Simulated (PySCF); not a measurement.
**Single-point calculation, with input and output: SbCl**

The run: single-point calculation of SbCl, multiplicity 3. Method and program: UHF/lanl2dz, mp2 (PySCF 2.14.0).

Some settings of this run were made unusual or wrong on purpose.

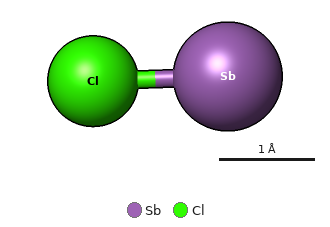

*The input geometry (ball-and-stick view, seen at a tilt). Sticks mark near contacts.*

Bond lengths as drawn: Cl–Sb 1.42 Å.

### The input
```python
from pyscf import gto, scf, mp

mol = gto.M(
    atom='Sb 0 0 0; Cl 0 0 2.685',
    basis='lanl2dz',
    ecp={'Sb': 'lanl2dz', 'Cl': 'lanl2dz'},
    charge=0,
    spin=2,
    unit='bohr',
    verbose=4,
)
mf = scf.UHF(mol)
mf.kernel()
mp.MP2(mf).kernel()
mf.dip_moment()
print('orbital energies (hartree):', [e[max(0, n-3):n+3].round(4) for e, n in zip(mf.mo_energy, mol.nelec)])
```

Machine: 1 CPU thread, shared host.

Launched with:
```bash
python input.py
```

### The program's output
```
PySCF version 2.14.0

[INPUT] verbose = 4
[INPUT] num. atoms = 2
[INPUT] num. electrons = 12
[INPUT] charge = 0
[INPUT] spin (= nelec alpha-beta = 2S) = 2
[INPUT] symmetry False subgroup None
[INPUT] Mole.unit = bohr
[INPUT] Symbol           X                Y                Z      unit          X                Y                Z       unit  Magmom
[INPUT]  1 Sb     0.000000000000   0.000000000000   0.000000000000 AA    0.000000000000   0.000000000000   0.000000000000 Bohr   0.0
[INPUT]  2 Cl     0.000000000000   0.000000000000   1.420840811320 AA    0.000000000000   0.000000000000   2.685000000000 Bohr   0.0

nuclear repulsion = 13.0353817504656
number of shells = 8
number of NR pGTOs = 24
number of NR cGTOs = 16
basis = lanl2dz
ecp = {'Sb': 'lanl2dz', 'Cl': 'lanl2dz'}

******** <class 'pyscf.scf.uhf.UHF'> ********
method = UHF
initial guess = minao
damping factor = 0
level_shift factor = 0
DIIS = <class 'pyscf.scf.diis.CDIIS'>
diis_start_cycle = 1
diis_space = 8
diis_damp = 0
SCF conv_tol = 1e-09
SCF conv_tol_grad = None
SCF max_cycles = 50
direct_scf = True
direct_scf_tol = 1e-13
number electrons alpha = 7  beta = 5
Set gradient conv threshold to 3.16228e-05
init E= -12.1034335586376
  alpha nocc = 7  HOMO = 0.12452400948615  LUMO = 0.267533842232505
  beta  nocc = 5  HOMO = -0.0765837698796745  LUMO = 0.124524009486149

WARN: HOMO 0.12452400948615 >= LUMO 0.124524009486149

cycle= 1 E= -18.6092085114613  delta_E= -6.51  |g|= 0.556  |ddm|= 3.47
  alpha nocc = 7  HOMO = -0.267960251627431  LUMO = 0.152185855664416
  beta  nocc = 5  HOMO = -0.417925054198128  LUMO = 0.00793539908121109
  HOMO = -0.267960251627  LUMO = 0.00793539908121  gap/eV = 7.50750
cycle= 2 E= -18.824590309085  delta_E= -0.215  |g|= 0.142  |ddm|= 1.43
  alpha nocc = 7  HOMO = -0.256955342787245  LUMO = 0.183905109668688
  beta  nocc = 5  HOMO = -0.388464975475081  LUMO = 0.0631694751304675
  HOMO = -0.256955342787  LUMO = 0.0631694751305  gap/eV = 8.71104
cycle= 3 E= -18.837733960101  delta_E= -0.0131  |g|= 0.0271  |ddm|= 0.229
  alpha nocc = 7  HOMO = -0.259009766831509  LUMO = 0.188440499990861
  beta  nocc = 5  HOMO = -0.380449357245521  LUMO = 0.0738596162849457
  HOMO = -0.259009766832  LUMO = 0.0738596162849  gap/eV = 9.05784
cycle= 4 E= -18.8391641778812  delta_E= -0.00143  |g|= 0.00814  |ddm|= 0.125
  alpha nocc = 7  HOMO = -0.259486871615962  LUMO = 0.188883783972038
  beta  nocc = 5  HOMO = -0.378889088480074  LUMO = 0.0749370535525343
  HOMO = -0.259486871616  LUMO = 0.0749370535525  gap/eV = 9.10014
cycle= 5 E= -18.8393157058611  delta_E= -0.000152  |g|= 0.00163  |ddm|= 0.0532
  alpha nocc = 7  HOMO = -0.259586219313062  LUMO = 0.189072140071536
  beta  nocc = 5  HOMO = -0.378732257594825  LUMO = 0.0751663828720237
  HOMO = -0.259586219313  LUMO = 0.075166382872  gap/eV = 9.10908
cycle= 6 E= -18.8393219906492  delta_E= -6.28e-06  |g|= 0.000257  |ddm|= 0.0142
  alpha nocc = 7  HOMO = -0.259626246634246  LUMO = 0.189043046731525
  beta  nocc = 5  HOMO = -0.37877800874259  LUMO = 0.0751433534935538
  HOMO = -0.259626246634  LUMO = 0.0751433534936  gap/eV = 9.10954
cycle= 7 E= -18.8393221480541  delta_E= -1.57e-07  |g|= 4.68e-05  |ddm|= 0.00286
  alpha nocc = 7  HOMO = -0.259624796687792  LUMO = 0.189047542863086
  beta  nocc = 5  HOMO = -0.378800735923571  LUMO = 0.0751487691188126
  HOMO = -0.259624796688  LUMO = 0.0751487691188  gap/eV = 9.10965
cycle= 8 E= -18.8393221525967  delta_E= -4.54e-09  |g|= 1.02e-05  |ddm|= 0.000483
  alpha nocc = 7  HOMO = -0.259626452266549  LUMO = 0.189045829550764
  beta  nocc = 5  HOMO = -0.378803169102363  LUMO = 0.0751482663433891
  HOMO = -0.259626452267  LUMO = 0.0751482663434  gap/eV = 9.10968
cycle= 9 E= -18.8393221527848  delta_E= -1.88e-10  |g|= 1.84e-06  |ddm|= 0.000103
  alpha nocc = 7  HOMO = -0.259626344228522  LUMO = 0.189045998297003
  beta  nocc = 5  HOMO = -0.378803223761832  LUMO = 0.075148446921252
  HOMO = -0.259626344229  LUMO = 0.0751484469213  gap/eV = 9.10969
```

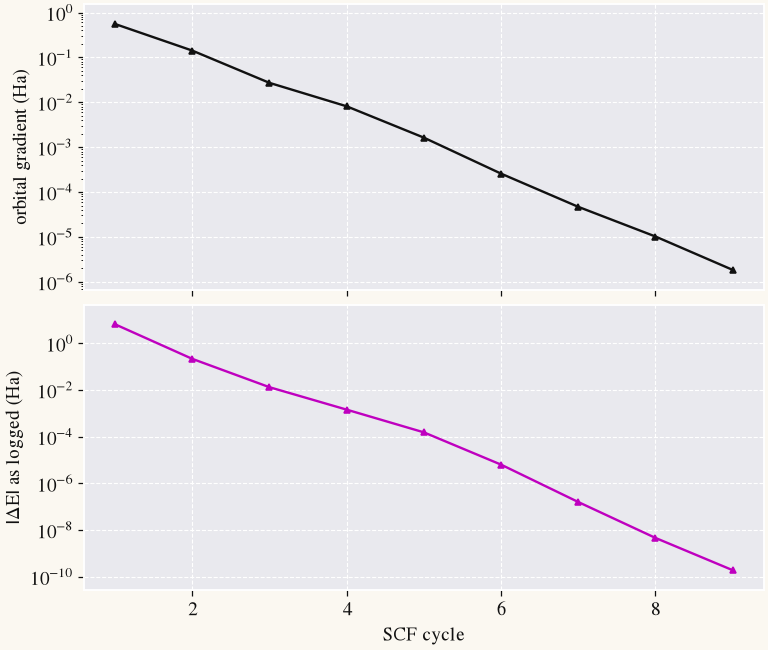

*Convergence of the self-consistent field: orbital gradient and size of the energy change against the SCF cycle.*

The residual falls at every step.

```
Extra cycle  E= -18.8393221527894  delta_E= -4.62e-12  |g|= 8.56e-07  |ddm|= 6.68e-06
converged SCF energy = -18.8393221527894  <S^2> = 2.0100309  2S+1 = 3.0066798

******** <class 'pyscf.mp.ump2.UMP2'> ********
nocc = (np.int64(7), np.int64(5)), nmo = (16, 16)
E(UMP2) = -18.874821371657  E_corr = -0.0354992188675779
E(SCS-UMP2) = -18.8749765402978  E_corr = -0.0356543875083849
E_corr(same-spin) = -0.00801308669158684
E_corr(oppo-spin) = -0.0274861321759911
Dipole moment(X, Y, Z, Debye):  0.00000, -0.00000,  1.70350
orbital energies (hartree): [array([-0.4704, -0.2596, -0.2596,  0.1619,  0.3653,  0.3653]), array([-0.6519, -0.6519, -0.3788,  0.0751,  0.0751,  0.189 ])]
```

### What the run reported

```tsv
quantity	value
outcome	converged
SCF energy	−18.839322 hartree
⟨S²⟩	2.010
dipole moment	1.70 D
wall time	0.99 s
```

Some settings of this run were drawn to be unusual or wrong. It converged; results that depend on the unusual settings are not reference values.
